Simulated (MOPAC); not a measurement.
**Run report: C2HF3 (charge +1), geometry relaxation (part 1 of 2)**

- system: C2HF3, charge +1, multiplicity 2
- method: MNDO, unrestricted (MOPAC 23.2.5)

The geometry was optimised with MNDO.

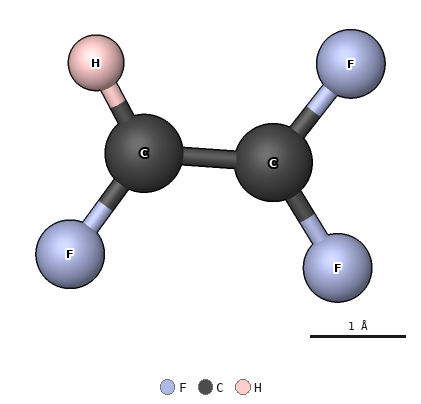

Fig. 1: The starting structure (ball-and-stick view, seen on its broad side).

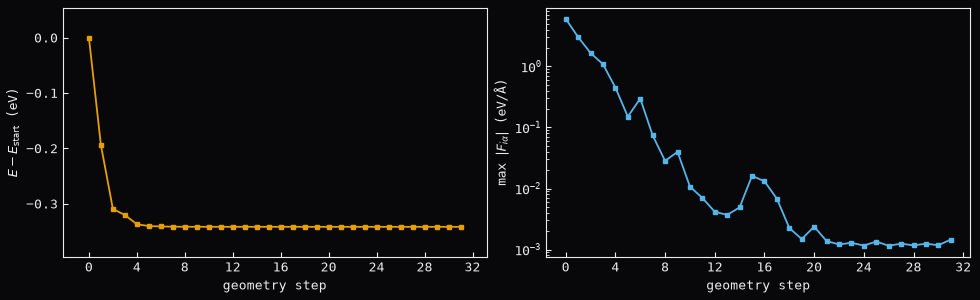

Fig. 2: Progress of the relaxation, step by step (steps are counted from 0).

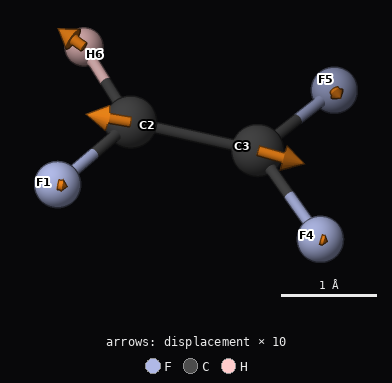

Fig. 3: The starting structure with the displacements as orange arrows, magnified 10 times (ball-and-stick view, seen at a tilt). The two geometries are laid on each other by the best rigid fit. The largest move after the best rigid fit is that of C3, 0.053 Å. By element the largest moves are C 0.053 Å, H 0.036 Å, F 0.013 Å. Among the contacts that change: C2–C3 1.376 → 1.478 Å, F1–C2 1.317 → 1.284 Å, C3–F4 1.320 → 1.292 Å, C2–H6 1.095 → 1.104 Å. Among the angles that change: F1–C2–H6 115.8° → 119.5°, F4–C3–F5 110.4° → 113.4°, F1–C2–C3 121.5° → 119.2°. Over 31 geometry steps the energy falls by 0.342 eV. Largest force component: 6 eV/Å at the start, 0.0015 eV/Å at the end. (Atoms are counted from 1 in the order of the input.)

These pictures come from the run below.

## The input (run.mop)
```
GNORM=0.05 CYCLES=300 DISP CHARGE=1 MNDO AUX(PRECISION=6) THREADS=1


F     -0.901499 1    -0.759221 1     1.348605 1
C     -0.376804 1     0.181518 1     0.590033 1
C      0.346635 1    -0.126466 1    -0.539394 1
F      0.601596 1    -1.339370 1    -0.994981 1
F      0.889678 1     0.785274 1    -1.327687 1
H     -0.554264 1     1.211707 1     0.916887 1
```

Launched with:
```bash
mopac run.mop
```

## What the program printed
```
MOPAC v23.2.5
MNDO CALCULATION RESULTS

 *  MNDO       - The MNDO Hamiltonian to be used
 *
 *
 *
 *                 CHARGE ON SYSTEM = +1
 *
 *
 *
 *  THREADS=1  - MULTI-THREADING NOT USED
 *  CYCLES=    - DO A MAXIMUM OF 300 STEPS
 *  GNORM      - EXIT WHEN GRADIENT NORM DROPS BELOW 0.050
 *  AUX        - OUTPUT AUXILIARY INFORMATION
 *  DISP       - PRINT DISPERSION AND HYDROGEN BOND ENERGIES
GNORM=0.05 CYCLES=300 DISP CHARGE=1 MNDO AUX(PRECISION=6) THREADS=1

   ATOM   CHEMICAL          X               Y               Z
  NUMBER   SYMBOL      (ANGSTROMS)     (ANGSTROMS)     (ANGSTROMS)

     1       F         -0.90149900  *  -0.75922100  *   1.34860500  *
     2       C         -0.37680400  *   0.18151800  *   0.59003300  *
     3       C          0.34663500  *  -0.12646600  *  -0.53939400  *
     4       F          0.60159600  *  -1.33937000  *  -0.99498100  *
     5       F          0.88967800  *   0.78527400  *  -1.32768700  *
     6       H         -0.55426400  *   1.21170700  *   0.91688700  *

          CARTESIAN COORDINATES

    NO.       ATOM           X           Y           Z

     1         F         -0.9015     -0.7592      1.3486
     2         C         -0.3768      0.1815      0.5900
     3         C          0.3466     -0.1265     -0.5394
     4         F          0.6016     -1.3394     -0.9950
     5         F          0.8897      0.7853     -1.3277
     6         H         -0.5543      1.2117      0.9169

           Empirical Formula: C2 H F3  =     6 atoms

      MOLECULAR POINT GROUP   :   Cs

          UHF CALCULATION, NO. OF ALPHA ELECTRONS =   15
                           NO. OF BETA  ELECTRONS =   14

          Geometry optimization using EF

          DIAGONAL MATRIX USED AS START HESSIAN

 CYCLE:     1 TIME:   0.004 TIME LEFT:  2.00D  GRAD.:   240.350 HEAT:  106.0249
 CYCLE:     2 TIME:   0.008 TIME LEFT:  2.00D  GRAD.:   164.419 HEAT:  101.5509
 CYCLE:     3 TIME:   0.004 TIME LEFT:  2.00D  GRAD.:    57.058 HEAT:  98.88865
 CYCLE:     4 TIME:   0.004 TIME LEFT:  2.00D  GRAD.:    54.395 HEAT:  98.63759
 CYCLE:     5 TIME:   0.000 TIME LEFT:  2.00D  GRAD.:    18.517 HEAT:  98.25386
 CYCLE:     6 TIME:   0.004 TIME LEFT:  2.00D  GRAD.:     8.018 HEAT:  98.17560
 CYCLE:     7 TIME:   0.004 TIME LEFT:  2.00D  GRAD.:     9.334 HEAT:  98.16078
 CYCLE:     8 TIME:   0.004 TIME LEFT:  2.00D  GRAD.:     3.306 HEAT:  98.15081
 CYCLE:     9 TIME:   0.000 TIME LEFT:  2.00D  GRAD.:     1.303 HEAT:  98.14781
 CYCLE:    10 TIME:   0.004 TIME LEFT:  2.00D  GRAD.:     1.540 HEAT:  98.14612
 CYCLE:    11 TIME:   0.004 TIME LEFT:  2.00D  GRAD.:     0.578 HEAT:  98.14539
 CYCLE:    12 TIME:   0.000 TIME LEFT:  2.00D  GRAD.:     0.354 HEAT:  98.14528
 CYCLE:    13 TIME:   0.004 TIME LEFT:  2.00D  GRAD.:     0.204 HEAT:  98.14522
 CYCLE:    14 TIME:   0.000 TIME LEFT:  2.00D  GRAD.:     0.169 HEAT:  98.14519
 CYCLE:    15 TIME:   0.004 TIME LEFT:  2.00D  GRAD.:     0.239 HEAT:  98.14511
 CYCLE:    16 TIME:   0.000 TIME LEFT:  2.00D  GRAD.:     0.636 HEAT:  98.14496
 CYCLE:    17 TIME:   0.004 TIME LEFT:  2.00D  GRAD.:     0.495 HEAT:  98.14486
 CYCLE:    18 TIME:   0.004 TIME LEFT:  2.00D  GRAD.:     0.278 HEAT:  98.14471
 CYCLE:    19 TIME:   0.000 TIME LEFT:  2.00D  GRAD.:     0.119 HEAT:  98.14466
 CYCLE:    20 TIME:   0.004 TIME LEFT:  2.00D  GRAD.:     0.078 HEAT:  98.14465
 CYCLE:    21 TIME:   0.000 TIME LEFT:  2.00D  GRAD.:     0.090 HEAT:  98.14465
 CYCLE:    22 TIME:   0.004 TIME LEFT:  2.00D  GRAD.:     0.066 HEAT:  98.14465
 CYCLE:    23 TIME:   0.000 TIME LEFT:  2.00D  GRAD.:     0.064 HEAT:  98.14465
 CYCLE:    24 TIME:   0.004 TIME LEFT:  2.00D  GRAD.:     0.062 HEAT:  98.14465
 CYCLE:    25 TIME:   0.000 TIME LEFT:  2.00D  GRAD.:     0.062 HEAT:  98.14465
 CYCLE:    26 TIME:   0.004 TIME LEFT:  2.00D  GRAD.:     0.063 HEAT:  98.14465
 CYCLE:    27 TIME:   0.000 TIME LEFT:  2.00D  GRAD.:     0.067 HEAT:  98.14465
 CYCLE:    28 TIME:   0.004 TIME LEFT:  2.00D  GRAD.:     0.062 HEAT:  98.14465
 CYCLE:    29 TIME:   0.000 TIME LEFT:  2.00D  GRAD.:     0.062 HEAT:  98.14465
 CYCLE:    30 TIME:   0.004 TIME LEFT:  2.00D  GRAD.:     0.062 HEAT:  98.14465
 CYCLE:    31 TIME:   0.004 TIME LEFT:  2.00D  GRAD.:     0.062 HEAT:  98.14465
 CYCLE:    32 TIME:   0.000 TIME LEFT:  2.00D  GRAD.:     0.064 HEAT:  98.14465

 HEAT OF FORMATION IS ESSENTIALLY STATIONARY

 -------------------------------------------------------------------------------
 GNORM=0.05 CYCLES=300 DISP CHARGE=1 MNDO AUX(PRECISION=6) THREADS=1

     GEOMETRY OPTIMISED USING EIGENVECTOR FOLLOWING (EF).
     SCF FIELD WAS ACHIEVED

                              MNDO CALCULATION

          FINAL HEAT OF FORMATION =         98.14465 KCAL/MOL =     410.63720 KJ/MOL

          TOTAL ENERGY            =     -39162.35997 KCAL/MOL = ELECTRONIC ENERGY + CORE-CORE REPULSION
          ENERGY OF ATOMS         =      39260.50462 KCAL/MOL
                              SUM =         98.14465 KCAL/MOL
          DISPERSION ENERGY       =          0.00000 KCAL/MOL
                              SUM =         98.14465 KCAL/MOL = FINAL HEAT OF FORMATION

          TOTAL ENERGY            =      -1698.24066 EV
          ELECTRONIC ENERGY       =      -3967.04950 EV
          CORE-CORE REPULSION     =       2268.80884 EV
          COSMO AREA              =         95.50 SQUARE ANGSTROMS
          COSMO VOLUME            =         77.88 CUBIC ANGSTROMS

          GRADIENT NORM           =          0.06445          =       0.02631 PER ATOM
          IONIZATION POTENTIAL    =         17.751630 EV
          ALPHA SOMO LUMO (EV)    =        -17.752 -8.860
          BETA  SOMO LUMO (EV)    =        -21.274 -9.455
          NO. OF ALPHA ELECTRONS  =         15
          NO. OF BETA  ELECTRONS  =         14
          MOLECULAR WEIGHT        =         82.0251         POINT GROUP:  Cs

          MOLECULAR DIMENSIONS (Angstroms)

            Atom       Atom       Distance
            F     5    F     1     3.56242
            H     6    F     4     3.30494
            H     6    F     1     0.00039

          SCF CALCULATIONS        =         40

          WALL-CLOCK TIME         =      0.094 SECONDS
          COMPUTATION TIME        =      0.061 SECONDS

   ATOM   CHEMICAL          X               Y               Z
  NUMBER   SYMBOL      (ANGSTROMS)     (ANGSTROMS)     (ANGSTROMS)

     1       F         -0.89736398  *  -0.75873019  *   1.34270619  *
     2       C         -0.40551987  *   0.19269344  *   0.63481443  *
     3       C          0.37138556  *  -0.13847335  *  -0.57819486  *
     4       F          0.60389624  *  -1.33784852  *  -0.99891517  *
     5       F          0.89013213  *   0.77743448  *  -1.32860890  *
     6       H         -0.57048634  *   1.23987832  *   0.94293495  *

                             CARTESIAN COORDINATES

   1    F       -0.897363984    -0.758730191     1.342706185
   2    C       -0.405519872     0.192693443     0.634814429
   3    C        0.371385557    -0.138473351    -0.578194856
   4    F        0.603896236    -1.337848519    -0.998915166
   5    F        0.890132126     0.777434478    -1.328608896
   6    H       -0.570486338     1.239878324     0.942934951

           Empirical Formula: C2 H F3  =     6 atoms

      MOLECULAR POINT GROUP   :   Cs

          ALPHA EIGENVALUES
 -58.92878 -55.87468 -53.12809 -37.48572 -29.62637 -27.19173 -26.98508 -26.40533
 -25.47865 -24.81750 -23.79534 -23.72544 -23.51189 -21.40736 -17.75163  -8.85963
  -6.03306  -3.83143  -3.35666  -3.33139  -2.26121

           BETA EIGENVALUES
 -58.57734 -55.41170 -52.89611 -36.64256 -29.31904 -27.06450 -26.87169 -25.77418
 -25.36669 -23.73966 -23.69067 -23.46474 -23.03802 -21.27403  -9.45484  -6.95846
  -5.61104  -3.64513  -3.12081  -2.96788  -1.92044

              NET ATOMIC CHARGES AND DIPOLE CONTRIBUTIONS

  ATOM NO.   TYPE          CHARGE      No. of ELECS.   s-Pop       p-Pop
    1          F          -0.019094        7.0191     1.86835     5.15074
    2          C           0.317569        3.6824     1.24023     2.44220
    3          C           0.562982        3.4370     1.18586     2.25116
    4          F          -0.031205        7.0312     1.87530     5.15591
    5          F          -0.034728        7.0347     1.87509     5.15964
    6          H           0.204476        0.7955     0.79552
 DIPOLE           X         Y         Z       TOTAL
 POINT-CHG.    -0.937     2.634     1.579     3.211
 HYBRID         0.136    -0.092    -0.215     0.271
 SUM           -0.801     2.542     1.364     2.994

          ATOMIC ORBITAL ELECTRON POPULATIONS

     Atom    s        px        py        pz
    1  F   1.86835   1.77043   1.64775   1.73256
    2  C   1.24023   0.78822   0.88262   0.77135
    3  C   1.18586   0.74999   0.69743   0.80374
    4  F   1.87530   1.85112   1.44328   1.86151
    5  F   1.87509   1.77730   1.65716   1.72517
    6  H   0.79552

                    (SZ)    =    0.500000
                    (S**2)  =    0.752740

          ATOMIC ORBITAL SPIN POPULATIONS

    Atom   Total    s     px     py     pz
         Atomic
    1  F  0.1107  0.004  0.083 -0.006  0.031
    2  C  0.5480  0.027  0.353  0.015  0.153
    3  C  0.2565  0.007  0.174  0.004  0.071
    4  F  0.0587  0.002  0.046 -0.007  0.018
    5  F  0.0564  0.002  0.043 -0.004  0.016
    6  H -0.0304 -0.030

 *                    *
 * JOB ENDED NORMALLY *
 *                    *

 TOTAL JOB TIME:             0.10 SECONDS

 == MOPAC DONE ==
```

## Trajectory as extended XYZ (Å, eV, eV/Å), 32 frames, from step=0 to step=31
```
6
Properties=species:S:1:pos:R:3:forces:R:3 step=0 energy=4.59768
F    -0.9015   -0.7592    1.3486    0.9635   1.5482  -1.4005
C    -0.3768    0.1815    0.5900   -3.5034  -0.8152   5.3520
C     0.3466   -0.1265   -0.5394    3.8626  -1.7013  -6.0347
F     0.6016   -1.3394   -0.9950   -0.4035   1.6824   0.7083
F     0.8897    0.7853   -1.3277   -0.8276  -1.2522   1.2064
H    -0.5543    1.2117    0.9169   -0.0916   0.5381   0.1685
6
Properties=species:S:1:pos:R:3:forces:R:3 step=1 energy=4.40366
F    -0.8942   -0.7453    1.3340   -1.2287  -2.5021   1.7720
C    -0.4043    0.1739    0.6450    1.5588   2.0205  -2.4971
C     0.3761   -0.1422   -0.6021   -1.7860   0.7949   3.0291
F     0.6001   -1.3242   -0.9863    0.5871  -2.5608  -1.0824
F     0.8825    0.7737   -1.3159    0.9560   1.6417  -1.4402
H    -0.5555    1.2166    0.9182   -0.0871   0.6057   0.2186
6
Properties=species:S:1:pos:R:3:forces:R:3 step=2 energy=4.28822
F    -0.9054   -0.7635    1.3504    0.4461   0.7804  -0.5901
C    -0.4026    0.1978    0.6423    0.0648  -1.6657  -0.4031
C     0.3728   -0.1390   -0.5956   -0.4270   0.0122   0.9317
F     0.6047   -1.3454   -0.9947    0.0494   0.2537  -0.1426
F     0.8908    0.7890   -1.3280    0.0372  -0.2028  -0.1410
H    -0.5569    1.2277    0.9222   -0.1704   0.8223   0.3451
6
Properties=species:S:1:pos:R:3:forces:R:3 step=3 energy=4.27733
F    -0.9023   -0.7545    1.3453   -0.2298  -0.5217   0.3559
C    -0.4012    0.1789    0.6359    0.0757   1.0891  -0.1731
C     0.3665   -0.1374   -0.5758    0.7356  -0.1332  -1.0200
F     0.6053   -1.3450   -0.9975   -0.0953   0.7915   0.1485
F     0.8915    0.7900   -1.3324   -0.4933  -0.9092   0.6808
H    -0.5590    1.2422    0.9298    0.0072  -0.3165   0.0078
6
Properties=species:S:1:pos:R:3:forces:R:3 step=4 energy=4.26069
F    -0.9026   -0.7574    1.3480    0.1610   0.1873  -0.2203
C    -0.3998    0.1841    0.6295   -0.3279   0.3002   0.4509
C     0.3703   -0.1380   -0.5810    0.0670  -0.1367  -0.0164
F     0.6049   -1.3373   -0.9974    0.0536  -0.0975  -0.1167
F     0.8881    0.7814   -1.3265    0.0350   0.0229  -0.0792
H    -0.5594    1.2426    0.9318    0.0113  -0.2762  -0.0183
6
Properties=species:S:1:pos:R:3:forces:R:3 step=5 energy=4.25730
F    -0.9015   -0.7574    1.3449    0.0304   0.0331  -0.0226
C    -0.4034    0.1905    0.6365    0.0478  -0.1448  -0.1390
C     0.3720   -0.1403   -0.5804   -0.0611   0.0712   0.1356
F     0.6060   -1.3384   -0.9995    0.0295  -0.0638  -0.0595
F     0.8874    0.7804   -1.3272    0.0090  -0.0461  -0.0226
H    -0.5594    1.2375    0.9316   -0.0555   0.1505   0.1080
6
Properties=species:S:1:pos:R:3:forces:R:3 step=6 energy=4.25665
F    -0.9004   -0.7561    1.3440   -0.0153  -0.0470   0.0225
C    -0.4047    0.1911    0.6346    0.0278   0.0444  -0.0137
C     0.3719   -0.1390   -0.5778   -0.0177  -0.2983  -0.0047
F     0.6074   -1.3394   -1.0018   -0.0418   0.1832   0.0729
F     0.8864    0.7780   -1.3263    0.0733   0.0977  -0.1057
H    -0.5607    1.2399    0.9397   -0.0263   0.0201   0.0287
```
